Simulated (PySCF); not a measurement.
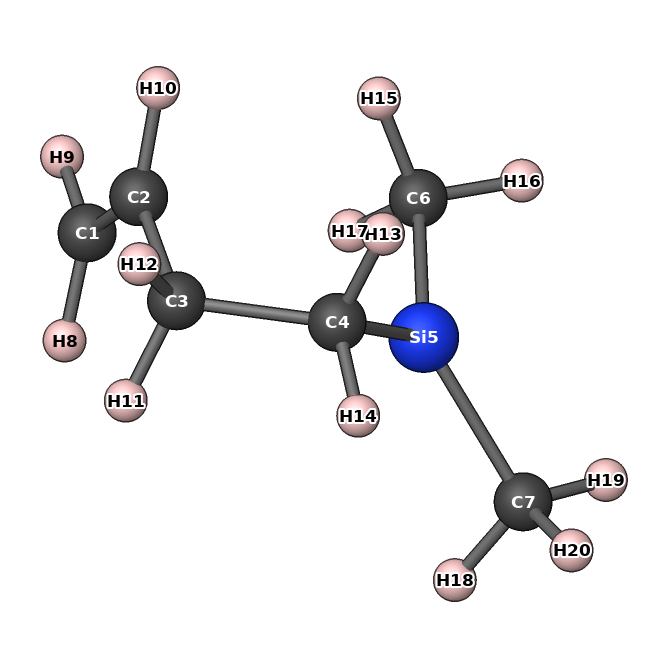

The questions are on isotropic NMR shieldings of the C atoms. Charge +1, singlet. Geometry: an image of a reaction path computed with GFN2-xTB, not a minimum. Properties computed with GIAO PBE0/pcSseg-1 NMR shielding, non-relativistic, gas phase (PySCF 2.14.0).

Give the isotropic NMR shieldings of the C atoms atom by atom.

```tsv
atom	σ (ppm)
C1	58.1
C2	35.3
C3	152.2
C4	143.9
C6	155.8
C7	166.3
```

Cost: the PBE0/pcSseg-1 NMR shielding run behind this (20 atoms in its input) needed 26 s (wall time) on one thread of Intel Xeon Platinum 8488C, with a peak memory of 0.89 GiB. The host was shared with other jobs.
